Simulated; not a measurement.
**Single-point calculation of AlP**

- system: AlP (P6₃mc, 4 atoms in the cell)
- method: DFT, PBE, all-electron LAPW, scalar-relativistic, no spin polarisation

It belongs to a series of runs on one base structure; here: wurtzite relaxed under pressure, LAPW. Figures and captions count atoms from 1; the log counts them from 0 in places.

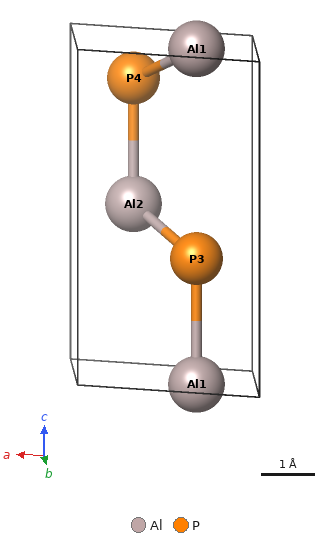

Fig. 1: The structure as given in the input (ball-and-stick view of the cell of the calculation, seen at an oblique angle; atoms are numbered from 1 in the order of the input).

### Input file
```yaml
crystal:
  lattice:
    - [3.8881668089, 0.0, 0.0]
    - [-1.9440834045, 3.3672512307, 0.0]
    - [0.0, 0.0, 6.3827952332]
  atoms:
    - { symbol: Al, position: [0.3333333333, 0.6666666667, 0.0005625121] }
    - { symbol: Al, position: [0.6666666667, 0.3333333333, 0.5005625121] }
    - { symbol: P, position: [0.3333333333, 0.6666666667, 0.3754374879] }
    - { symbol: P, position: [0.6666666667, 0.3333333333, 0.8754374879] }
kpoints:
  mp_grid: { grid: [10, 10, 5] }
scf:
  occupations: { method: fermi_dirac, width: 0.1 }
hamiltonian:
  xc: pbe
  pseudopotentials: { kind: all_electron, lapw: { basis_error: 0.0005 } }
output:
  forces: true
  stress: true
  eigenvalues: true
  populations: true
```

Run on 1 thread of Intel Xeon (Granite Rapids), 64 GiB of memory available, shared host.

Run as:
```bash
dft run input.yaml --threads 1 --pin off --max-ram 3584MiB --backend cpu --events-out ev --progress --plain --runs-dir out
```

### Log
```
Al: projections on atomic orbitals take those of the free atom 1s2 2s2 2p6 3s2 3p1, of charge +0.00 (hamiltonian.pseudopotentials.projection_atoms)
P: projections on atomic orbitals take those of the free atom 1s2 2s2 2p6 3s2 3p3, of charge +0.00 (hamiltonian.pseudopotentials.projection_atoms)
LAPW: plane waves up to 7.838 Å⁻¹, error target 5.0e-4 eV per atom; small_component_spin mean_spin; Al in spheres of 1.221 Å, 11 of its electrons in bands, Dirac shells []; P in spheres of 1.161 Å, 13 of its electrons in bands, Dirac shells [] (how accurate: hamiltonian.pseudopotentials.lapw.basis_error, Limitations)
Engine: dft, x86_64-unknown-linux-gnu
Pseudopotentials: kind: all_electron
Pseudopotential: Al, LAPW, valence charge 11, lapw/all_electron/scalar/gaussian/Al, Koelling and Harmon's equation, gaussian nucleus
Pseudopotential: P, LAPW, valence charge 13, lapw/all_electron/scalar/gaussian/P, Koelling and Harmon's equation, gaussian nucleus
Functional definition: PBE
  parameter kappa = 0.804
  parameter beta = 0.06672455060314922
  exchange = pbe_x(kappa = kappa, mu = beta*pi^2/3)
  correlation = pbe_c(beta = beta)
Crystal: 4 atoms, lattice volume = 83.566 Å³
Basis set: ecut = 234.03766691247 eV, 699 PW (Γ), exchange–correlation at level 2
Bands: 29, of which v1, the nominal top of the filled ones, is band 24 counted from 1 (23 counted from 0)
Symmetry: 12 space group operations
Space group: P63mc (ITA 186), of the structure as read, at distance tolerance 4.4e-5 Å
k-points: 42 of 500 (time reversal used)
Non-local potential: Al, projectors of the file, none
Non-local potential: P, projectors of the file, none
Initial density: superposition of atomic densities (chi_scale 0.1, normalization cell, long waves kept (reshape's long-wave potential 0.00 eV rms))
Initial wavefunctions: plane waves of lowest kinetic energy (no species holds an atomic orbital)
Functional: x = pbe(κ = 0.804, μ = 0.2195149727645171), c = pbe(β = 0.06672455060314922)
iter 1 solved again at ethr=5.03e-3 eV; its pass at ethr=1.00e-1 eV (dr2=2.41e0 eV) is discarded
SCF iter   1: F=—  HF=-31836.179279 eV  |F-HF|=—  |Δ(HF+E_count)|=         —  Δρ=4.38e-2  dr2=2.42e0  ethr=5.03e-3  ⟨swp⟩=2.0  Hψ=8784  notcnv=0
preconditioner: auto → Resta (q_TF=auto, 2.487 Å⁻¹)  ε∞=4.2  [insulator: Δε(μ)=2.560 eV  Ē_g=9.048 eV  σ=0.100 eV  W_gap=1.00  n_scr=22 (ndim 8)  ℏωp=16.2 eV  f_vac=0.000  D(μ)=0.00/eV (n_scr^D=0)  ε∞_Penn≈4.2]
SCF iter   2: F=—  HF=-31835.623171 eV  |F-HF|=—  |Δ(HF+E_count)|=   5.56e-1  Δρ=2.36e-2  dr2=6.61e-1  ethr=5.03e-3  ⟨swp⟩=2.0  Hψ=3444  notcnv=0
iter 3 solved again at ethr=1.34e-4 eV; its pass at ethr=1.38e-3 eV (dr2=6.43e-2 eV) is discarded
SCF iter   3: F=—  HF=-31835.508937 eV  |F-HF|=—  |Δ(HF+E_count)|=   1.14e-1  Δρ=6.84e-3  dr2=6.35e-2  ethr=1.34e-4  ⟨swp⟩=2.0  Hψ=5923  notcnv=0
SCF iter   4: F=—  HF=-31835.512057 eV  |F-HF|=—  |Δ(HF+E_count)|=         —  Δρ=1.29e-3  dr2=2.04e-3  ethr=1.32e-4  ⟨swp⟩=2.0  Hψ=3256  notcnv=0
the basis was enlarged: its passes take 1001.3 KiB over the memory plan, 1 of 1 planned eigensolver slots
SCF iter   5: F=—  HF=-31835.513575 eV  |F-HF|=—  |Δ(HF+E_count)|=   1.52e-3  Δρ=4.98e-4  dr2=2.75e-4  ethr=4.26e-6  ⟨swp⟩=3.0  Hψ=3500  notcnv=0
SCF iter   6: F=—  HF=-31835.514077 eV  |F-HF|=—  |Δ(HF+E_count)|=   5.02e-4  Δρ=9.51e-5  dr2=1.20e-5  ethr=5.73e-7  ⟨swp⟩=3.0  Hψ=3574  notcnv=0
SCF iter   7: F=—  HF=-31835.514101 eV  |F-HF|=—  |Δ(HF+E_count)|=   2.41e-5  Δρ=3.11e-5  dr2=1.13e-6  ethr=2.51e-8  ⟨swp⟩=3.0  Hψ=3573  notcnv=0
SCF iter   8: F=—  HF=-31835.514104 eV  |F-HF|=—  |Δ(HF+E_count)|=   2.78e-6  Δρ=1.05e-5  dr2=1.01e-7  ethr=2.34e-9  ⟨swp⟩=3.0  Hψ=3571  notcnv=0
SCF iter   9: F=-31835.514104 eV  HF=-31835.514104 eV  |F-HF|=6.01e-9  |Δ(HF+E_count)|=   2.58e-7  Δρ=2.10e-6  dr2=5.24e-9  ethr=2.10e-10  ⟨swp⟩=3.0  Hψ=3573  notcnv=0
SCF 1 converged in 9 iterations: F = -31835.514104 eV  dr2 = 5.24e-9
```

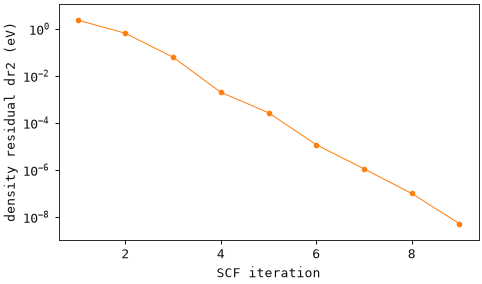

Fig. 2: Convergence of the self-consistent field: density residual dr2 against the SCF iteration. The residual falls at every step.

```
SCF converged after 9 iterations
Free energy (F): -31835.514104 eV
Harris-Foulkes:  -31835.514104 eV  (|F-HF|=6.01e-9)
Internal energy: -31835.514098 eV  (E = F + TS)
E sigma→0 (E₀):  -31835.514101 eV
Entropy (-TS):   -0.000006 eV (-0.001 meV/atom)
Fermi energy:    7.075146 eV
--- Per-component energies (eV) ---
  E_band       = -3034.417189
  E_kinetic    = 31928.631997
  E_xc         = -2277.683615
  E_electrostatic = -61486.462481  (all electrons and nuclei)
  E_smearing   = -0.000006  (= −TS)
  E_closure    = 0.000000  (closes the sum)
  E_atoms      = -31814.814375  (free atoms, spherical and without spin; not in F)
  Σ components = -31835.514104   (vs F -31835.514104, Δ=0.00e0)
  Basis errors (estimates in eV, not in F): energy 2.5e-4 per atom: plane waves 2.2e-4 (1.3e-4 summed), levels above the bands 5.1e-20, relativity 3.2e-9, radial functions 2.4e-5, core shells 1.5e-13; eigenvalues (radial functions only) 7.1e-7; not estimated: angular momenta, meshes, grids; target (lapw.basis_error) 5.0e-4; muffin-tin radii Al 1.221 Å, P 1.161 Å
--- Forces (eV/Å), atoms counted from 1 ---
  atom   1  Al     0.00000000     0.00000000    -0.00007108
  atom   2  Al    -0.00000000    -0.00000000    -0.00007108
  atom   3  P      0.00000000    -0.00000000     0.00006259
  atom   4  P     -0.00000000     0.00000000     0.00006259
  max |Σ_I F_I| component: 1.70e-5 eV/Å
--- Stress (GPa, compression-positive) ---
       -0.068227       0.000000      -0.000000
        0.000000      -0.068227       0.000000
       -0.000000       0.000000      -0.064611
  P = ⅓ Tr σ = -0.0670 GPa (-0.670 kbar)
--- Band table (eV; the first three rows and the last of 42) ---
  k-point 0: bands = ["-160.8257", "-160.8257", "-111.2974", "-111.2974", "-111.2945", "-111.2945", "-111.2945", "-111.2945", "-96.4986", "-96.4986", "-57.9635", "-57.9632", "-57.9616", "-57.9616", "-57.9615", "-57.9615", "-5.3637", "-3.7457", "0.5817", "5.1915", "5.1915", "5.9913", "6.1015", "6.1015", "8.4506", "9.2043", "10.3244", "10.3244", "10.7943"]
  k-point 1: bands = ["-160.8257", "-160.8257", "-111.2974", "-111.2974", "-111.2945", "-111.2945", "-111.2945", "-111.2945", "-96.4986", "-96.4986", "-57.9635", "-57.9632", "-57.9616", "-57.9616", "-57.9615", "-57.9615", "-5.2559", "-3.9842", "1.0341", "5.1316", "5.2644", "5.2644", "5.9969", "5.9969", "8.5875", "9.8298", "10.3929", "10.3929", "10.7275"]
  k-point 2: bands = ["-160.8257", "-160.8257", "-111.2974", "-111.2974", "-111.2945", "-111.2945", "-111.2945", "-111.2945", "-96.4986", "-96.4986", "-57.9634", "-57.9633", "-57.9616", "-57.9616", "-57.9615", "-57.9615", "-4.9446", "-4.4779", "2.1562", "3.6158", "5.4668", "5.4668", "5.7442", "5.7442", "8.9828", "9.5615", "10.6397", "10.6397", "11.0780"]
  k-point 41: bands = ["-160.8257", "-160.8257", "-111.2974", "-111.2974", "-111.2945", "-111.2945", "-111.2945", "-111.2945", "-96.4986", "-96.4986", "-57.9633", "-57.9633", "-57.9617", "-57.9617", "-57.9617", "-57.9617", "-3.3274", "-3.2245", "0.9194", "1.0322", "2.6314", "3.0920", "4.5922", "4.8681", "9.2397", "9.4696", "10.2506", "11.5020", "12.5814"]
--- Löwdin populations: 4 sites ---
  site symbol       q [e]
     0     Al     12.6182
     1     Al     12.6182
     2      P     15.3213
     3      P     15.3213
  spilling = 0.002163 (of n_electrons = 56.000000)
```

### File populations.tsv
```
# site	symbol	l	j	q
# orbitals = lowdin
# n_electrons = 56.000000
# spilling = 0.002163
# projection_atom_Al: 1s2 2s2 2p6 3s2 3p1
# projection_atom_P: 1s2 2s2 2p6 3s2 3p3
0	Al	0_1S	-	1.999867
0	Al	0_2S	-	1.987801
0	Al	0_3S	-	0.883863
0	Al	1_2P	-	5.996242
0	Al	1_3P	-	1.750418
1	Al	0_1S	-	1.999867
1	Al	0_2S	-	1.987801
1	Al	0_3S	-	0.883863
1	Al	1_2P	-	5.996242
1	Al	1_3P	-	1.750418
2	P	0_1S	-	1.999784
2	P	0_2S	-	1.984195
2	P	0_3S	-	1.383328
2	P	1_2P	-	5.997650
2	P	1_3P	-	3.956294
3	P	0_1S	-	1.999784
3	P	0_2S	-	1.984195
3	P	0_3S	-	1.383328
3	P	1_2P	-	5.997650
3	P	1_3P	-	3.956294
```

### Summary

```tsv
quantity	value
outcome	converged
space group (tolerance 0.01 Å)	P6₃mc (186)
electrons in bands (core shells apart)	48
free energy	−31835.5141 eV
Fermi energy	7.075 eV
pressure	−0.07 GPa
largest force (length of the vector)	under 0.001 eV/Å
wall time	16 s
peak memory	0.39 GiB
```
